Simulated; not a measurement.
Consider 2H-MoS2 monolayer.

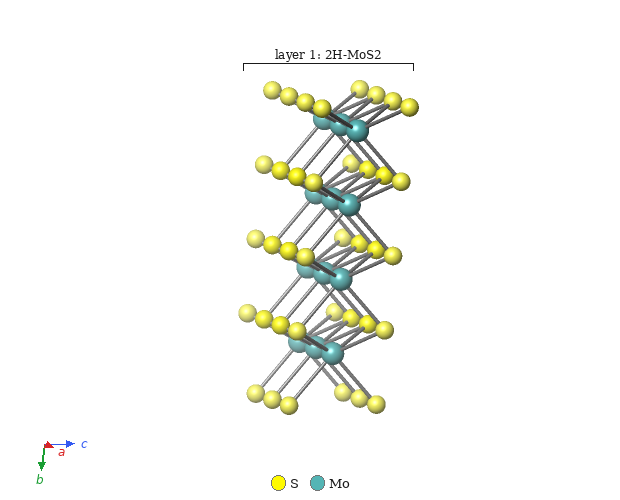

The structure (sulfur yellow, molybdenum teal). 2×3×1 cells are drawn. Some periodic images of atoms are drawn too.

The cell holds 3 atoms: 2 S and 1 Mo. Its edges and angles: a = 3.154 Å, b = 3.154 Å, c = 21.135 Å, α = 90.0°, β = 90.0°, γ = 120.0°. Vacuum lies along c.

```xyz
3
Lattice="3.1540 0.0000 0.0000 -1.5770 2.7314 0.0000 0.0000 0.0000 21.1349" Properties=species:S:1:pos:R:3
S     0.0000    1.8209    9.0000
Mo    0.0000    0.0000   10.5675
S     0.0000    1.8209   12.1349
```

Level of theory: plane-wave DFT, PBE-D3(BJ), built-in PAW. Settings: cutoff 420 eV, 18×18×1 k-mesh, smearing width 0.05 eV, 1 layers, stack 2H-MoS2 monolayer. Semilocal functionals give gaps that are too small, and excitons are not included. The field series itself is without spin-orbit coupling.

**Question.** Give the electronic bands at this level of theory.

The 26 valence electrons fill 13 bands exactly, which allows a gap. The path shows a direct gap of 1.78 eV (valence top at K, conduction bottom at K).

The electronic bands at the labelled points (eV, zero at the Fermi level of the run, which the smearing sets inside the gap):

| point | band 10 | band 11 | band 12 | band 13 | band 14 | band 15 | band 16 | band 17 |
| --- | --- | --- | --- | --- | --- | --- | --- | --- |
| Γ | -2.75 | -2.35 | -2.35 | -0.98 | 1.94 | 1.94 | 2.18 | 2.18 |
| M | -4.05 | -2.83 | -1.80 | -1.54 | 1.45 | 1.95 | 3.01 | 3.48 |
| K | -4.45 | -3.81 | -3.10 | -0.90 | 0.88 | 2.14 | 2.72 | 4.11 |
| Γ | -2.75 | -2.35 | -2.35 | -0.98 | 1.94 | 1.94 | 2.18 | 2.18 |

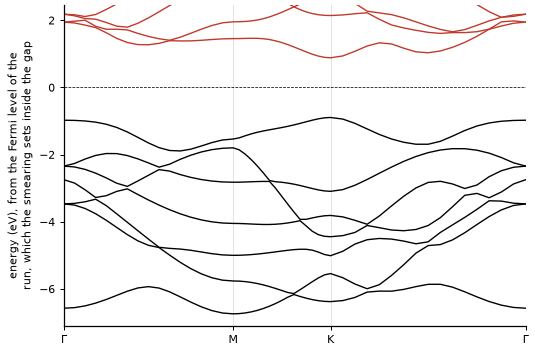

Electronic bands along the path; lines of filled and empty bands in two colours.

Measured cost of this study's runs, whether or not they are used above (MoS2, 3 atoms, cutoff 420 eV), all on 2 threads of Arm Neoverse N1, shared host:

| run | level | k-mesh | runs | wall time |
| --- | --- | --- | --- | --- |
| cell relaxation | PBE-D3(BJ) | 12×12×1 | 1 | 53 s |
| SCF, bands and DOS | PBE-D3(BJ) | 18×18×1 | 2 | 32 to 36 s each |
| SCF and bands | PBE-D3(BJ) | 18×18×1 | 4 | 20 to 21 s each |
| SCF and bands | PBE, spin-orbit | 12×12×1 | 2 | 61 to 73 s each |
| SCF and bands (altered settings) | PBE-D3(BJ) | 18×18×1 | 1 | 18 s |

[Logs are printed without paths, hosts, clocks, repeated set-up lines and the standing remarks that a program may print on its own settings, such as how far it seeks lower states.]

[Hosts, paths, dates, database ids (printed as entryN), source tags and the programs' standing remarks are cut or masked in the printed files.]

[Maps of the electrostatic potential energy from the program leave out the sawtooth potential of an applied field or a dipole correction, so their vacuum need not be flat; planar profiles and work functions include it.]
